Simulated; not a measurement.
# Ti36O71 (charge +2): nudged elastic band (part 1 of 4)

Ti36O71 (defect cell, 107 atoms in the cell, total charge +2), computed with DFT, PBEsol, PAW, plane waves.

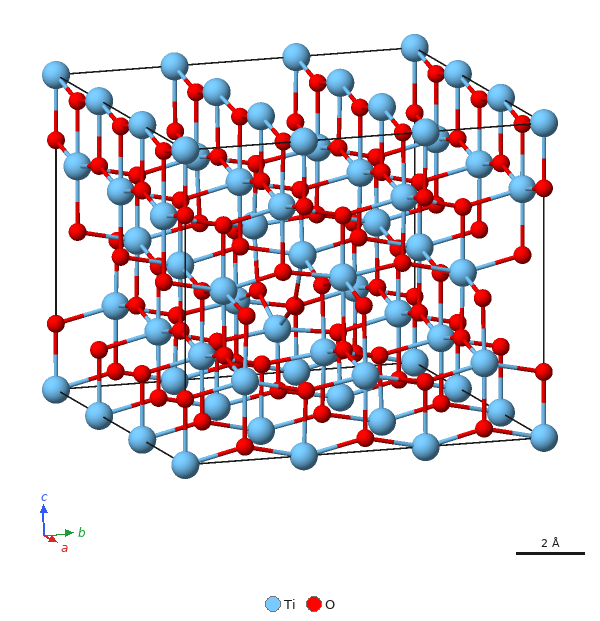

The starting structure (ball-and-stick view of the cell of the calculation, seen slightly off an axis). An atom can appear more than once, as a periodic image.

## Results in brief

| quantity | value |
| --- | --- |
| outcome | converged |
| barrier, forward | 1.234 eV |
| barrier, backward | 1.217 eV |
| electrons treated | 856 |
| hardware | 1 × NVIDIA H100 80GB HBM3, 4 threads of AMD EPYC, 65 GiB of memory available, shared host |
| wall time | 3.2 min (CPU time 4.3 min) |
| peak memory | 2.3 GiB |

## Remarks

The cell is charged and computed with a neutralising background, so its energy and pressure depend on the cell and aren't those of a real crystal. The k-point mesh is coarse for a cell of this size, so the results may not be converged.

## The input
```yaml
crystal:
  lattice:
    - [11.311282, 0.000005, -0.000027]
    - [0.000005, 11.311282, -0.000027]
    - [-0.000023, -0.000023, 9.548388]
  atoms:
    - { symbol: Ti, position: [0.000050, 0.000144, 0.999244] }
    - { symbol: Ti, position: [0.000230, 0.330369, 0.998564] }
    - { symbol: Ti, position: [0.000216, 0.669930, 0.998550] }
    - { symbol: Ti, position: [0.333674, 0.000115, 0.995964] }
    - { symbol: Ti, position: [0.333483, 0.327709, 0.996584] }
    - { symbol: Ti, position: [0.333479, 0.672512, 0.996519] }
    - { symbol: Ti, position: [0.667056, 0.000124, 0.999945] }
    - { symbol: Ti, position: [0.665624, 0.331388, 0.999038] }
    - { symbol: Ti, position: [0.665586, 0.668871, 0.999051] }
    - { symbol: Ti, position: [0.000252, 0.166131, 0.250966] }
    - { symbol: Ti, position: [0.006961, 0.500163, 0.241384] }
    - { symbol: Ti, position: [0.000308, 0.834170, 0.250966] }
    - { symbol: Ti, position: [0.333065, 0.165345, 0.249081] }
    - { symbol: Ti, position: [0.323731, 0.500165, 0.227272] }
    - { symbol: Ti, position: [0.333114, 0.834924, 0.249063] }
    - { symbol: Ti, position: [0.665460, 0.166690, 0.250708] }
    - { symbol: Ti, position: [0.686467, 0.500162, 0.239376] }
    - { symbol: Ti, position: [0.665523, 0.833648, 0.250716] }
    - { symbol: Ti, position: [0.166042, 0.000156, 0.748927] }
    - { symbol: Ti, position: [0.167650, 0.331159, 0.750898] }
    - { symbol: Ti, position: [0.167608, 0.669132, 0.750882] }
    - { symbol: Ti, position: [0.501177, 0.000160, 0.749274] }
    - { symbol: Ti, position: [0.500143, 0.331827, 0.750582] }
    - { symbol: Ti, position: [0.500143, 0.668523, 0.750528] }
    - { symbol: Ti, position: [0.833415, 0.000148, 0.750214] }
    - { symbol: Ti, position: [0.833581, 0.329475, 0.752136] }
    - { symbol: Ti, position: [0.833551, 0.670807, 0.752136] }
    - { symbol: Ti, position: [0.167495, 0.166476, 0.498453] }
    - { symbol: Ti, position: [0.143833, 0.500135, 0.512441] }
    - { symbol: Ti, position: [0.167552, 0.833833, 0.498455] }
    - { symbol: Ti, position: [0.499291, 0.166500, 0.499454] }
    - { symbol: Ti, position: [0.519777, 0.500143, 0.508648] }
    - { symbol: Ti, position: [0.499341, 0.833854, 0.499433] }
    - { symbol: Ti, position: [0.833010, 0.166350, 0.498474] }
    - { symbol: Ti, position: [0.831278, 0.500134, 0.512170] }
    - { symbol: Ti, position: [0.833073, 0.833932, 0.498476] }
    - { symbol: O, position: [0.998503, 0.000140, 0.208339] }
    - { symbol: O, position: [0.006977, 0.334237, 0.207798] }
    - { symbol: O, position: [0.007054, 0.666042, 0.207805] }
    - { symbol: O, position: [0.332873, 0.000132, 0.205290] }
    - { symbol: O, position: [0.326846, 0.331679, 0.201584] }
    - { symbol: O, position: [0.326828, 0.668591, 0.201623] }
    - { symbol: O, position: [0.665904, 0.000128, 0.208655] }
    - { symbol: O, position: [0.659306, 0.336226, 0.208604] }
    - { symbol: O, position: [0.659249, 0.664041, 0.208566] }
    - { symbol: O, position: [0.000352, 0.171106, 0.458027] }
    - { symbol: O, position: [0.993590, 0.500151, 0.460925] }
    - { symbol: O, position: [0.000377, 0.829291, 0.458050] }
    - { symbol: O, position: [0.333414, 0.166184, 0.456159] }
    - { symbol: O, position: [0.333438, 0.834142, 0.456158] }
    - { symbol: O, position: [0.665958, 0.168086, 0.457438] }
    - { symbol: O, position: [0.670628, 0.500175, 0.448082] }
    - { symbol: O, position: [0.665972, 0.832262, 0.457425] }
    - { symbol: O, position: [0.999216, 0.166643, 0.042800] }
    - { symbol: O, position: [0.005501, 0.500147, 0.043039] }
    - { symbol: O, position: [0.999222, 0.833654, 0.042792] }
    - { symbol: O, position: [0.335553, 0.165157, 0.039125] }
    - { symbol: O, position: [0.333566, 0.500154, 0.033320] }
    - { symbol: O, position: [0.335547, 0.835107, 0.039116] }
    - { symbol: O, position: [0.668674, 0.167105, 0.043514] }
    - { symbol: O, position: [0.671312, 0.500138, 0.039660] }
    - { symbol: O, position: [0.668721, 0.833178, 0.043503] }
    - { symbol: O, position: [0.999992, 0.000086, 0.792233] }
    - { symbol: O, position: [0.999687, 0.332576, 0.791674] }
    - { symbol: O, position: [0.999685, 0.667698, 0.791684] }
    - { symbol: O, position: [0.333209, 0.000156, 0.790092] }
    - { symbol: O, position: [0.333520, 0.332483, 0.790251] }
    - { symbol: O, position: [0.333519, 0.667740, 0.790243] }
    - { symbol: O, position: [0.667311, 0.000113, 0.792120] }
    - { symbol: O, position: [0.666945, 0.332112, 0.792964] }
    - { symbol: O, position: [0.666935, 0.668122, 0.792944] }
    - { symbol: O, position: [0.166554, 0.164248, 0.292158] }
    - { symbol: O, position: [0.175030, 0.500118, 0.312598] }
    - { symbol: O, position: [0.166570, 0.835988, 0.292155] }
    - { symbol: O, position: [0.499218, 0.167710, 0.291417] }
    - { symbol: O, position: [0.456736, 0.500142, 0.333197] }
    - { symbol: O, position: [0.499238, 0.832520, 0.291427] }
    - { symbol: O, position: [0.833046, 0.170098, 0.292071] }
    - { symbol: O, position: [0.840282, 0.500150, 0.283732] }
    - { symbol: O, position: [0.833077, 0.830076, 0.292083] }
    - { symbol: O, position: [0.166482, 0.000183, 0.956177] }
    - { symbol: O, position: [0.166863, 0.330620, 0.955905] }
    - { symbol: O, position: [0.166858, 0.669694, 0.955880] }
    - { symbol: O, position: [0.501114, 0.000152, 0.956076] }
    - { symbol: O, position: [0.500245, 0.332934, 0.957887] }
    - { symbol: O, position: [0.500241, 0.667397, 0.957880] }
    - { symbol: O, position: [0.833485, 0.000187, 0.956967] }
    - { symbol: O, position: [0.834098, 0.333731, 0.958934] }
    - { symbol: O, position: [0.834096, 0.666561, 0.958947] }
    - { symbol: O, position: [0.166797, 0.000163, 0.540485] }
    - { symbol: O, position: [0.177274, 0.337222, 0.541371] }
    - { symbol: O, position: [0.177186, 0.663073, 0.541331] }
    - { symbol: O, position: [0.499825, 0.000152, 0.540926] }
    - { symbol: O, position: [0.495754, 0.335189, 0.543777] }
    - { symbol: O, position: [0.495768, 0.665118, 0.543848] }
    - { symbol: O, position: [0.834008, 0.000150, 0.540566] }
    - { symbol: O, position: [0.830688, 0.333787, 0.543408] }
    - { symbol: O, position: [0.830723, 0.666506, 0.543414] }
    - { symbol: O, position: [0.164372, 0.167057, 0.705336] }
    - { symbol: O, position: [0.160655, 0.500140, 0.712548] }
    - { symbol: O, position: [0.164448, 0.833224, 0.705330] }
    - { symbol: O, position: [0.501135, 0.166648, 0.706609] }
    - { symbol: O, position: [0.501968, 0.500124, 0.711533] }
    - { symbol: O, position: [0.501111, 0.833667, 0.706656] }
    - { symbol: O, position: [0.833654, 0.166298, 0.707281] }
    - { symbol: O, position: [0.831931, 0.500141, 0.708701] }
    - { symbol: O, position: [0.833656, 0.833978, 0.707270] }
  symmetry: { detect: false }
kpoints:
  mp_grid: { grid: [1, 1, 1], shift: [0.25, 0.25, 0.25] }
hamiltonian:
  xc: pbesol
total_charge: 2
scf:
  occupations: { method: fermi_dirac, width: 0.01 }
neb:
  images: 5
  f_tol: 0.06
  max_iterations: 90
  relax_end_points: true
  final_atoms:
    - { symbol: Ti, position: [0.000050, 0.000144, 0.999244] }
    - { symbol: Ti, position: [0.000230, 0.330369, 0.998564] }
    - { symbol: Ti, position: [0.000216, 0.669930, 0.998550] }
    - { symbol: Ti, position: [0.333674, 0.000115, 0.995964] }
    - { symbol: Ti, position: [0.333483, 0.327709, 0.996584] }
    - { symbol: Ti, position: [0.333479, 0.672512, 0.996519] }
    - { symbol: Ti, position: [0.667056, 0.000124, 0.999945] }
    - { symbol: Ti, position: [0.665624, 0.331388, 0.999038] }
    - { symbol: Ti, position: [0.665586, 0.668871, 0.999051] }
    - { symbol: Ti, position: [0.000252, 0.166131, 0.250966] }
    - { symbol: Ti, position: [0.006961, 0.500163, 0.241384] }
    - { symbol: Ti, position: [0.000308, 0.834170, 0.250966] }
    - { symbol: Ti, position: [0.333065, 0.165345, 0.249081] }
    - { symbol: Ti, position: [0.323731, 0.500165, 0.227272] }
    - { symbol: Ti, position: [0.333114, 0.834924, 0.249063] }
    - { symbol: Ti, position: [0.665460, 0.166690, 0.250708] }
    - { symbol: Ti, position: [0.686467, 0.500162, 0.239376] }
    - { symbol: Ti, position: [0.665523, 0.833648, 0.250716] }
    - { symbol: Ti, position: [0.166042, 0.000156, 0.748927] }
    - { symbol: Ti, position: [0.167650, 0.331159, 0.750898] }
    - { symbol: Ti, position: [0.167608, 0.669132, 0.750882] }
    - { symbol: Ti, position: [0.501177, 0.000160, 0.749274] }
    - { symbol: Ti, position: [0.500143, 0.331827, 0.750582] }
    - { symbol: Ti, position: [0.500143, 0.668523, 0.750528] }
    - { symbol: Ti, position: [0.833415, 0.000148, 0.750214] }
    - { symbol: Ti, position: [0.833581, 0.329475, 0.752136] }
    - { symbol: Ti, position: [0.833551, 0.670807, 0.752136] }
    - { symbol: Ti, position: [0.167495, 0.166476, 0.498453] }
    - { symbol: Ti, position: [0.143833, 0.500135, 0.512441] }
    - { symbol: Ti, position: [0.167552, 0.833833, 0.498455] }
    - { symbol: Ti, position: [0.499291, 0.166500, 0.499454] }
    - { symbol: Ti, position: [0.519777, 0.500143, 0.508648] }
    - { symbol: Ti, position: [0.499341, 0.833854, 0.499433] }
    - { symbol: Ti, position: [0.833010, 0.166350, 0.498474] }
    - { symbol: Ti, position: [0.831278, 0.500134, 0.512170] }
    - { symbol: Ti, position: [0.833073, 0.833932, 0.498476] }
    - { symbol: O, position: [0.998503, 0.000140, 0.208339] }
    - { symbol: O, position: [0.006977, 0.334237, 0.207798] }
    - { symbol: O, position: [0.007054, 0.666042, 0.207805] }
    - { symbol: O, position: [0.332873, 0.000132, 0.205290] }
    - { symbol: O, position: [0.326846, 0.331679, 0.201584] }
    - { symbol: O, position: [0.326828, 0.668591, 0.201623] }
    - { symbol: O, position: [0.665904, 0.000128, 0.208655] }
    - { symbol: O, position: [0.659306, 0.336226, 0.208604] }
    - { symbol: O, position: [0.659249, 0.664041, 0.208566] }
    - { symbol: O, position: [0.000352, 0.171106, 0.458027] }
    - { symbol: O, position: [0.993590, 0.500151, 0.460925] }
    - { symbol: O, position: [0.000377, 0.829291, 0.458050] }
    - { symbol: O, position: [0.333414, 0.166184, 0.456159] }
    - { symbol: O, position: [0.333438, 0.834142, 0.456158] }
    - { symbol: O, position: [0.665958, 0.168086, 0.457438] }
    - { symbol: O, position: [0.670628, 0.500175, 0.448082] }
    - { symbol: O, position: [0.665972, 0.832262, 0.457425] }
    - { symbol: O, position: [0.999216, 0.166643, 0.042800] }
    - { symbol: O, position: [0.005501, 0.500147, 0.043039] }
    - { symbol: O, position: [0.999222, 0.833654, 0.042792] }
    - { symbol: O, position: [0.335553, 0.165157, 0.039125] }
    - { symbol: O, position: [0.333566, 0.500154, 0.033320] }
    - { symbol: O, position: [0.335547, 0.835107, 0.039116] }
    - { symbol: O, position: [0.668674, 0.167105, 0.043514] }
    - { symbol: O, position: [0.671312, 0.500138, 0.039660] }
    - { symbol: O, position: [0.668721, 0.833178, 0.043503] }
    - { symbol: O, position: [0.999992, 0.000086, 0.792233] }
    - { symbol: O, position: [0.999687, 0.332576, 0.791674] }
    - { symbol: O, position: [0.999685, 0.667698, 0.791684] }
    - { symbol: O, position: [0.333209, 0.000156, 0.790092] }
    - { symbol: O, position: [0.333520, 0.332483, 0.790251] }
    - { symbol: O, position: [0.333519, 0.667740, 0.790243] }
    - { symbol: O, position: [0.667311, 0.000113, 0.792120] }
    - { symbol: O, position: [0.666945, 0.332112, 0.792964] }
    - { symbol: O, position: [0.666935, 0.668122, 0.792944] }
    - { symbol: O, position: [0.166554, 0.164248, 0.292158] }
    - { symbol: O, position: [0.175030, 0.500118, 0.312598] }
    - { symbol: O, position: [0.166570, 0.835988, 0.292155] }
    - { symbol: O, position: [0.499218, 0.167710, 0.291417] }
    - { symbol: O, position: [0.456736, 0.500142, 0.333197] }
    - { symbol: O, position: [0.499238, 0.832520, 0.291427] }
    - { symbol: O, position: [0.833046, 0.170098, 0.292071] }
    - { symbol: O, position: [0.840282, 0.500150, 0.283732] }
    - { symbol: O, position: [0.833077, 0.830076, 0.292083] }
    - { symbol: O, position: [0.166482, 0.000183, 0.956177] }
    - { symbol: O, position: [0.166863, 0.330620, 0.955905] }
    - { symbol: O, position: [0.166858, 0.669694, 0.955880] }
    - { symbol: O, position: [0.501114, 0.000152, 0.956076] }
    - { symbol: O, position: [0.500245, 0.332934, 0.957887] }
    - { symbol: O, position: [0.500241, 0.667397, 0.957880] }
    - { symbol: O, position: [0.833485, 0.000187, 0.956967] }
    - { symbol: O, position: [0.834098, 0.333731, 0.958934] }
    - { symbol: O, position: [0.834096, 0.666561, 0.958947] }
    - { symbol: O, position: [0.166797, 0.000163, 0.540485] }
    - { symbol: O, position: [0.333330, 0.500000, 0.457570] }
    - { symbol: O, position: [0.177186, 0.663073, 0.541331] }
    - { symbol: O, position: [0.499825, 0.000152, 0.540926] }
    - { symbol: O, position: [0.495754, 0.335189, 0.543777] }
    - { symbol: O, position: [0.495768, 0.665118, 0.543848] }
    - { symbol: O, position: [0.834008, 0.000150, 0.540566] }
    - { symbol: O, position: [0.830688, 0.333787, 0.543408] }
    - { symbol: O, position: [0.830723, 0.666506, 0.543414] }
    - { symbol: O, position: [0.164372, 0.167057, 0.705336] }
    - { symbol: O, position: [0.160655, 0.500140, 0.712548] }
    - { symbol: O, position: [0.164448, 0.833224, 0.705330] }
    - { symbol: O, position: [0.501135, 0.166648, 0.706609] }
    - { symbol: O, position: [0.501968, 0.500124, 0.711533] }
    - { symbol: O, position: [0.501111, 0.833667, 0.706656] }
    - { symbol: O, position: [0.833654, 0.166298, 0.707281] }
    - { symbol: O, position: [0.831931, 0.500141, 0.708701] }
    - { symbol: O, position: [0.833656, 0.833978, 0.707270] }
```

Launched with:
```bash
dft run in.yaml --threads 4 --pin off --max-ram 61750MiB --runs-dir r --events-out ev --progress --plain --backend cuda --devices 0, --max-vram 37GiB
```

## Log
```
Pseudopotentials: kind: paw
Functional definition: PBEsol
  exchange = pbesol_x
  correlation = pbesol_c
parallel-image band execution: 3 concurrent image workers
NEB image 0
Crystal: 107 atoms, lattice volume = 1221.669 Å³
Basis set: ecut = 420 eV, 23803 PW (Γ), exchange–correlation on 160×160×128 points (8 copies of the dense FFT grid, shifted against one another)
Bands: 535, of which v1, the nominal top of the filled ones, is band 428 counted from 1 (427 counted from 0)
Symmetry: 1 space group operations
k-points: 1
Non-local potential: Ti, projectors of the file, l = 0: 3, l = 1: 2, l = 2: 3, l = 3: 1
Non-local potential: O, projectors of the file, l = 0: 2, l = 1: 2, l = 2: 1
PAW form: soft (Blöchl's): semilocal exchange-correlation on the pseudo side does not see the compensation charge
PAW frozen core: Ti, regenerated for the run's functional, and the local potential with it (the file was generated under x = pbe(κ = 0.804, μ = 0.2195149727645171), c = pbe(β = 0.06672455060314922))
PAW frozen core: O, regenerated for the run's functional, and the local potential with it (the file was generated under x = pbe(κ = 0.804, μ = 0.2195149727645171), c = pbe(β = 0.06672455060314922))
PAW one-centre angular grid: Ti, 590 points (default); XC on 64 Gauss nodes
PAW one-centre angular grid: O, 110 points (default); XC on 64 Gauss nodes
Initial density: superposition of atomic densities (neutral atoms scaled as one to the charged cell's electrons: chi_scale 0, normalization atom), corrected by the library's trained network
Initial wavefunctions: pseudopotential atomic-orbital guess
Functional: x = pbesol(κ = 0.804, μ = 0.12345679012345678), c = pbesol(β = 0.046)
```
